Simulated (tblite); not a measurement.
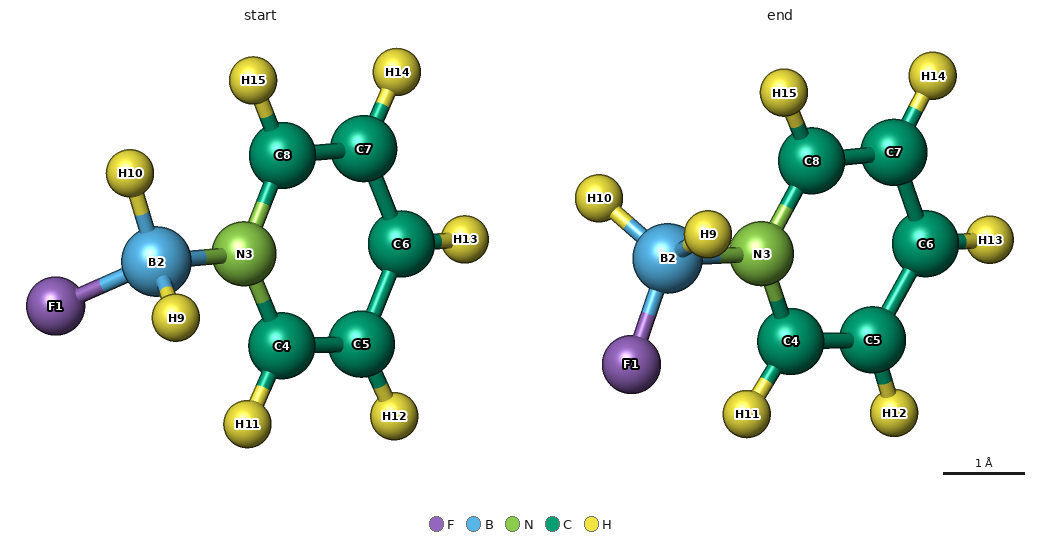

The structure of C₅H₇BFN before (left) and after (right) a relaxation, at one scale.

Style: ball-and-stick. Shown from a free direction.

The calculation used GFN2-xTB geometry optimisation, gas phase in tblite. 

Q: Describe what moved and what it gained.

A: The largest move after the best rigid fit is that of F1, 1.18 Å. Largest moves by element: F 1.18 Å, H 1.05 Å, C 0.21 Å, B 0.12 Å, N 0.04 Å. Some distances before and after: F1–B2 1.490 → 1.391 Å, B2–N3 1.515 → 1.589 Å, C4–H11 1.107 → 1.080 Å, N3–C8 1.356 → 1.331 Å. Among the angles between lasting bonds that change: N3–B2–H9 115.5° → 106.2°, F1–B2–H10 103.5° → 111.3°, N3–C8–H15 123.1° → 115.7°. Among other motions, torsion angles change about B2–N3 by about 65°. The energy falls by 49.3 kJ/mol in 69 geometry steps.

A run of the GFN2-xTB geometry optimisation behind this (15 atoms in its input) took 0.35 s on one thread of Arm Neoverse V1, with a peak memory of 0.18 GiB. The host was shared with other jobs.
